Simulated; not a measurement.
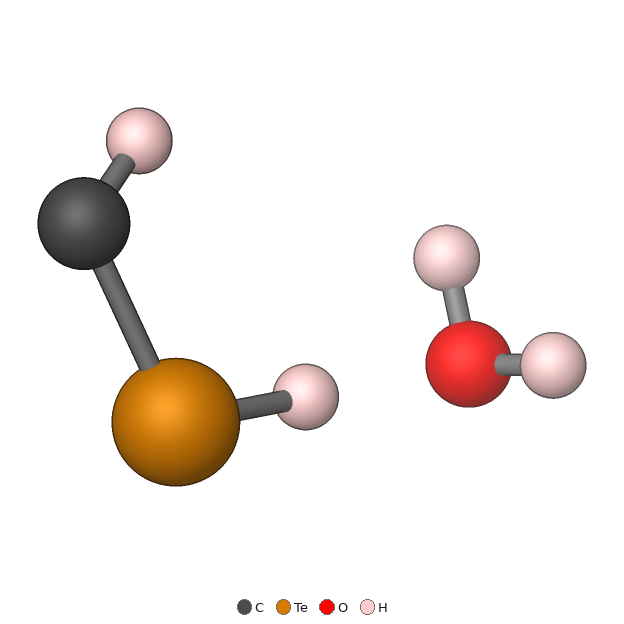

Computed geometry: PBE-D4/def2-SVP optimisation. No frequency run is at hand to confirm it as a minimum. Method: RKS PBE-D4/def2-SVP, core potentials on Te.

Computed properties:

The species is CH4OTe.
- dipole moment: 3.75 D
- dispersion correction: −8.8 kJ/mol

Time and hardware: the run behind this (7 atoms in its input) took 33 s (wall time) on 2 threads of Arm Neoverse V2. The host was shared with other jobs. The program was a development build.
